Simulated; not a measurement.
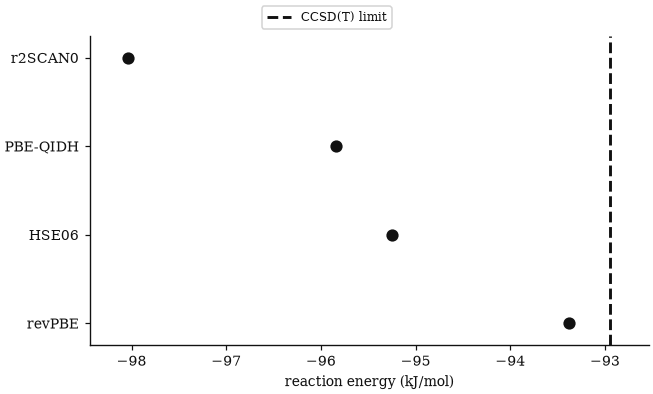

Electronic reaction energy of CH₃BrFIn ([CH3][In]([F])[Br]) + H₂S (S) → InHSBrF ([F][In]([SH])[Br]) + CH₄ (C) (SMILES in brackets) at several levels (functionals in def2-TZVPP unless a basis is named), isolated molecules at PBE0-D4 triple-zeta geometries, minima by their frequencies, no zero-point or thermal terms. The line is frozen-core CCSD(T) at the basis limit (MP2 extrapolated from triple and quadruple zeta, plus CCSD(T) less MP2 in a smaller set). PBE-QIDH holds a correlation term that converges slowly with the basis, so part of the distance to the limit is basis error. No dispersion term is added to PBE-QIDH. Core potentials past Kr.

**Which level comes closest to the line (CCSD(T) limit), and which misses most?**

Closest revPBE (−93.4 kJ/mol), against −92.9 kJ/mol; farthest r2SCAN0 (−98.0 kJ/mol).

**What range do the values span, the line included?**

From −98.0 kJ/mol (r2SCAN0) to −92.9 kJ/mol (CCSD(T) limit).

Note: no scalar relativity up to krypton; outer-core shells are correlated without core-valence functions, which makes the correlated values less sure; spin-orbit coupling is left out, and with In it can shift these values.
